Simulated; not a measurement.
## Run report: HfN₃H₆, single-point calculation

System: HfN₃H₆, multiplicity 2.
Method: B2PLYP/def2-SVP, UKS, core potentials def2-SVP.

The geometry was optimised with wB97X-V/def2-SVP.

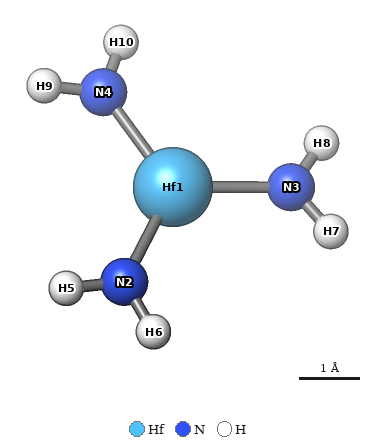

*The input geometry (ball-and-stick view, seen at a tilt; atoms are numbered from 1 in the order of the input). Sticks mark near contacts.*

Bond lengths as drawn: Hf–N 2.05 Å and H–N 1.02 Å.

## Input file
```yaml
crystal:
  periodic: [false, false, false]
  atoms:
    - symbol: Hf
      position_ang: [0.680271, -0.188448, 0.196735]
    - symbol: N
      position_ang: [-0.168660, -1.908725, 0.905599]
    - symbol: "N"
      position_ang: [1.364383, -0.103614, -1.728725]
    - symbol: N
      position_ang: [0.843756, 1.447264, 1.413395]
    - symbol: H
      position_ang: [-0.551644, -2.056914, 1.839813]
    - symbol: H
      position_ang: [-0.290929, -2.782505, 0.392843]
    - symbol: H
      position_ang: [1.322101, -0.851128, -2.422137]
    - symbol: H
      position_ang: [1.812808, 0.694458, -2.179699]
    - symbol: H
      position_ang: [0.547760, 1.511376, 2.387906]
    - symbol: H
      position_ang: [1.236283, 2.355126, 1.162260]
basis:
  gaussian:
    orbitals: def2-SVP
magnetization:
  spin_polarized: true
  initial_magnetization: 1
hamiltonian:
  xc: {name: B2PLYP}
correlation:
  frozen_orbitals: {H: 0, Hf: 0, "N": 1}
```

Run on 8 threads of Arm Neoverse V1, 24 GiB of memory available, shared host.

Launched with:
```bash
dft run molecule.yaml --threads 8 --pin off --max-ram 17400MiB --events-out events.jsonl --progress --plain --runs-dir runs
```

## Output
```
Functional definition: B2PLYP
  name "B2PLYP"
  parameter a = 0.53
  parameter c = 0.27
  exchange = (1 - a)*b88_x + a*exact_x
  correlation = (1 - c)*lyp_c + c*(mp2_os + mp2_ss)
1068 factors; integrals over basis functions are off by at most 1.1e-3 eV
mean field evaluation 1: about -5844.5066 eV, gradient 5.6e1 eV
mean field evaluation 2: about -5844.5074 eV, gradient 5.6e1 eV
mean field evaluation 4: about -5857.6402 eV, gradient 6.2e0 eV
mean field evaluation 8: about -5857.9225 eV, gradient 3.9e-1 eV
mean field evaluation 16: about -5857.9288 eV, gradient 2.9e-4 eV
mean field -5857.92878184 eV, -215.2749120858 hartree, gradient 2.8e-6 eV, S^2 0.753749; 0 other end points of the search recorded, 0 dependent functions left out
3 core orbitals not correlated: weight in the atoms' cores, before any rotation towards them, 1.000 or more for the frozen orbitals, at most 0.000 for the correlated occupied ones
reference -5857.92897800 eV, -215.2749192947 hartree; 17, 16 occupied and 84, 85 virtual orbitals, 1068 factors
second order -24.61099051 eV of doubles, -0.00000000 eV of singles
Total energy: -5864.57394544 eV, -215.5191173439 hartree
```

## Results in brief

- outcome: converged
- total energy: −215.519117 hartree
- SCF energy: −215.274919 hartree
- basis functions: 104
- ⟨S²⟩: 0.754
- SCF solution under orbital rotations: stable
- wall time: 1.4 s (CPU time 9.5 s)
- peak memory: 0.24 GiB
